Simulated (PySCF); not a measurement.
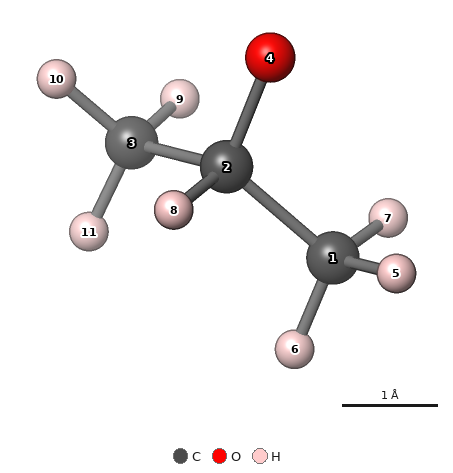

The input geometry (ball-and-stick view, seen at an oblique angle; atoms are numbered from 1 in the order of the input). Bond lengths as drawn: C–C 1.52 Å, C–H 1.09 to 1.11 Å and C–O 1.36 Å.

# C$_{3}$H$_{7}$O: single-point calculation

C$_{3}$H$_{7}$O, multiplicity 2, computed with MP2/ANO-RCC-MB, UHF, sfX2C (PySCF 2.14.0).

The geometry comes from this level: PBE0-D4/def2-TZVP.

Input (calc.py):
```python
from pyscf import gto, scf, mp

mol = gto.M(
    atom='''
C     -0.535737     2.053754    -1.240605
C     -0.843763    -0.642129    -0.271176
C      1.264227    -1.472475     1.509135
O     -1.287281    -2.337402    -2.154855
H     -2.115359     2.563036    -2.462124
H     -0.436905     3.395271     0.324655
H      1.210370     2.209846    -2.331922
H     -2.654876    -0.732458     0.798598
H      3.073829    -1.439215     0.514761
H      0.924265    -3.391114     2.179610
H      1.400854    -0.207114     3.133733
''',
    max_memory=1860,
    verbose=3,
    spin=1,
    basis='ano-rcc-mb',
    unit='bohr',
)

mf = scf.UHF(mol)
mf = mf.sfx2c1e()
mf.conv_tol = 1e-10
mf.kernel()
if not mf.converged:
    mf = mf.newton().run(mf.mo_coeff, mf.mo_occ)

pt = mp.MP2(mf, frozen=4).run()
e_final = pt.e_tot
print('E(%s) = %.9f' % ('MP2', e_final))
```

Hardware: 1 thread of Arm Neoverse V1, 24 GiB of memory available, shared host.

Command:
```bash
OMP_NUM_THREADS=1 python calc.py
```

Output:
```
WARN: HOMO -0.283132864732758 >= LUMO -0.283132864732758

converged SCF energy = -192.413174378763  <S^2> = 0.7544568  2S+1 = 2.0044518
E(UMP2) = -192.574886346887  E_corr = -0.161711968124378
E(SCS-UMP2) = -192.590717081327  E_corr = -0.177542702563701
E(MP2) = -192.574886347
```

Key numbers:

- outcome: converged
- total energy: −192.574886 hartree
- SCF energy: −192.413174 hartree
- correlation energy: −0.161712 hartree
- basis functions: 27
- ⟨S²⟩: 0.754
- wall time: 4.5 s
- peak memory: 0.14 GiB
